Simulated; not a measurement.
# BRu5: one candidate of a structure search

Aim: relax a trial structure of BRu5 and see where it ends.

Program: an electronic-structure code. Level of theory: DFT PBE, scalar-relativistic, plane waves, PAW. These are calculated values, not measurements.

1 further run of the same task is left out (it didn't finish).

## (1) The structure to begin with

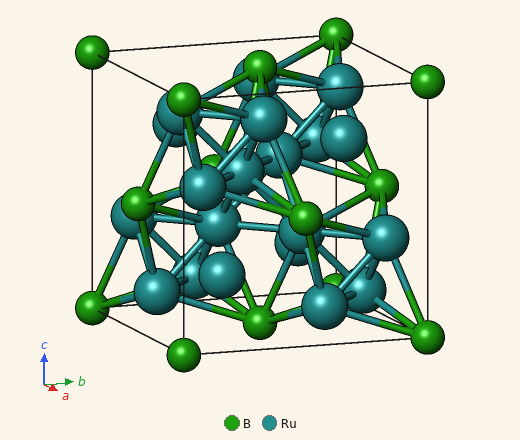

Start, viewed slightly off an axis; boron green, ruthenium teal. Atoms on the faces are drawn again on the opposite ones. The cell drawn here is the conventional one.

Structure file:

```
B Ru
1.0
     0.00000    3.30519    3.30519
     3.30519    0.00000    3.30519
     3.30519    3.30519    0.00000
B Ru
1 5
Direct
  0.00000 0.00000 0.00000
  0.12500 0.62500 0.62500
  0.62500 0.62500 0.62500
  0.62500 0.12500 0.62500
  0.62500 0.62500 0.12500
  0.25000 0.25000 0.25000
```

Recipe of the guess: species swapped into a database cell of LuCu5 (F-43m, No. 216), with B on the Lu sites and Ru on the Cu sites. Its size is a rough estimate.

## (2) The guess as it stands, on a coarse mesh

input.yaml reads:

```yaml
crystal:
  lattice:
    - [0.0, 3.305194, 3.305194]
    - [3.305194, 0.0, 3.305194]
    - [3.305194, 3.305194, 0.0]
  atoms:
    - { symbol: B, position: [0.0, 0.0, 0.0] }
    - { symbol: Ru, position: [0.125, 0.625, 0.625] }
    - { symbol: Ru, position: [0.625, 0.625, 0.625] }
    - { symbol: Ru, position: [0.625, 0.125, 0.625] }
    - { symbol: Ru, position: [0.625, 0.625, 0.125] }
    - { symbol: Ru, position: [0.25, 0.25, 0.25] }
basis:
  ecutwfc: 420
kpoints:
  mp_grid: { grid: [4, 4, 4] }
hamiltonian:
  xc: pbe
scf:
  occupations: { method: gaussian, width: 0.1 }
  lower_state_search: "off"
output:
  forces: true
  stress: true
  eigenvalues: true
```

Started as:

```
dft run input.yaml --threads 1 --pin off --max-ram 2560MiB --backend cpu --events-out ev --progress --plain --runs-dir out
```

What it wrote, cut to the lines that bear on the results:

```text
Warning: RAYON_NUM_THREADS=1 ignored (pool sized by the plan → 1); use --threads N
[...]
Pseudopotentials: kind: paw
Pseudopotential: B, paw, valence charge 3, recommended cutoff 420 eV (normal), B.paw
Pseudopotential: Ru, paw, valence charge 16, recommended cutoff 420 eV (normal), Ru.paw
Functional definition: PBE
[...]
Crystal: 6 atoms, lattice volume = 72.214 Å³
Basis set: ecut = 420 eV, 1411 PW (Γ), exchange–correlation on 64×64×64 points (8 copies of the dense FFT grid, shifted against one another)
Bands: 50, of which v1, the nominal top of the filled ones, is band 42 counted from 1 (41 counted from 0)
Symmetry: 24 space group operations
Space group: F-43m (ITA 216), of the structure as read, at distance tolerance 4.2e-5 Å
[...]
SCF converged after 6 iterations
Free energy (F): -29539.673710 eV
[...]
E sigma→0 (E₀):  -29539.654207 eV
Entropy (-TS):   -0.039005 eV (-6.501 meV/atom)
Fermi energy:    23.867512 eV
[...]
--- Forces (eV/Å), atoms counted from 1 ---
  atom   1  B      0.00000000     0.00000000     0.00000000
  atom   2  Ru     0.32160180    -0.32160180    -0.32160180
  atom   3  Ru     0.32160180     0.32160180     0.32160180
  atom   4  Ru    -0.32160180     0.32160180    -0.32160180
  atom   5  Ru    -0.32160180    -0.32160180     0.32160180
  atom   6  Ru     0.00000000    -0.00000000     0.00000000
[...]
--- Stress (GPa, compression-positive) ---
       60.752177      -0.000000       0.000000
       -0.000000      60.752177      -0.000000
        0.000000      -0.000000      60.752177
  P = ⅓ Tr σ = 60.7522 GPa (607.522 kbar)
--- Band table (eV; the first three rows and the last of 8) ---
[...]
```

Wall time 2.9 s (1 thread of Intel Xeon at 2.70GHz, shared host); peak memory 0.33 GiB.

Read-out: pressure 60.8 GPa, largest force 0.56 eV/Å, gap on this mesh none (metal). A guess like this is first relaxed loosely on the coarse mesh.

(Part 1 of 3 ends here.)
